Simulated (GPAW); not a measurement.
# CO in line between two Zn chains: one junction, four ways to compute it

The conductance of CO in line between two Zn chains at zero bias, for electrons of each energy, on one geometry (GPAW), by PBE and DZP basis; PBE and SZP basis; PBE and SZ basis; revPBE and DZP basis. SZ, SZP and DZP are atomic-orbital bases of growing size. The atoms stand where they were built, without relaxation. Both spins are treated alike.

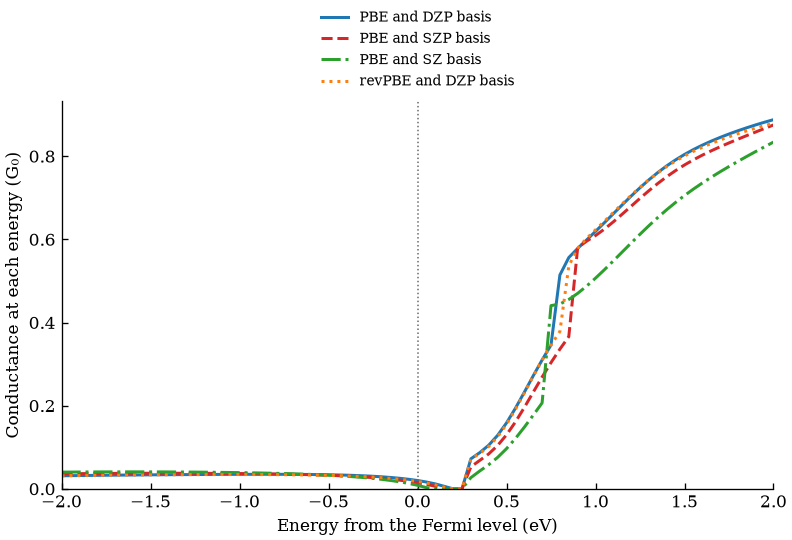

| run | conductance at the Fermi level (G₀ = 2e²/h) |
| --- | --- |
| PBE and DZP basis | 0.0200 |
| PBE and SZP basis | 0.0148 |
| PBE and SZ basis | 0.00848 |
| revPBE and DZP basis | 0.0177 |

At the Fermi level the largest conductance, 0.0200 G₀ (PBE and DZP basis), is 2.4 times the smallest, 0.00848 G₀ (PBE and SZ basis). The largest difference from the first one anywhere in the window is 0.19 G₀.

Measured cost of this study's runs, whether or not they are used above (GPAW, transmission, Zn12CO, 14 atoms, k-mesh 1×1×3, transverse mesh 1×1), all on 1 thread of Arm Neoverse N1, shared host:

| level | basis | wall time |
| --- | --- | --- |
| PBE, LCAO | dzp | 2.2 min |
| PBE, LCAO | szp(dzp) | 94 s |
| PBE, LCAO | sz(dzp) | 87 s |
| revPBE, LCAO | dzp | 2.4 min |
